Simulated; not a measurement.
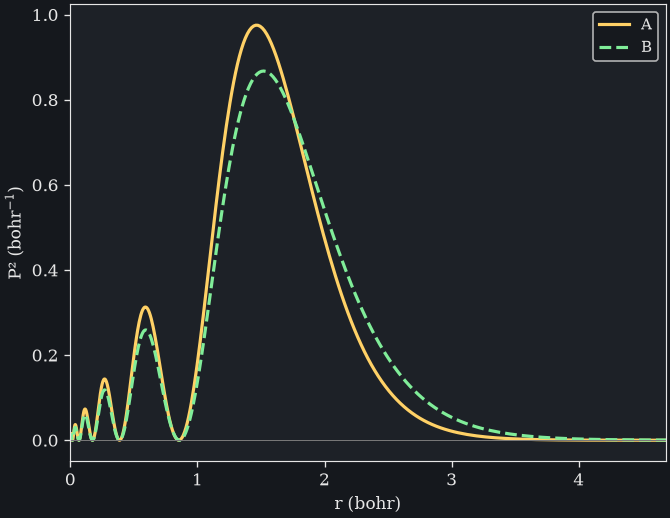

Two charge states of radium were computed: Ra²⁺ in [Rn]; Ra⁷⁺ in [Xe] 4f14 5d10 6s2 6p1 (6p1/2: 1). All numbers are computed, not measured: Dirac Kohn-Sham, PBEsol, spin-unpolarised, spherical densities, finite nucleus (the in-house radial solver).

The plot shows P² of the 6s orbital in both runs (large components where relativistic).

Question: Which curve belongs to which run?

Answer: A is Ra⁷⁺ in [Xe] 4f14 5d10 6s2 6p1 (6p1/2: 1) (⟨r⟩ = 1.55 bohr, eigenvalue −107.3 eV); B is Ra²⁺ in [Rn] (⟨r⟩ = 1.67 bohr, eigenvalue −47.0 eV). Fewer electrons screen less, so the orbital shrinks.

Time and hardware: two timed runs behind this took 0.23 s of wall time each, on one thread (processor not recorded).
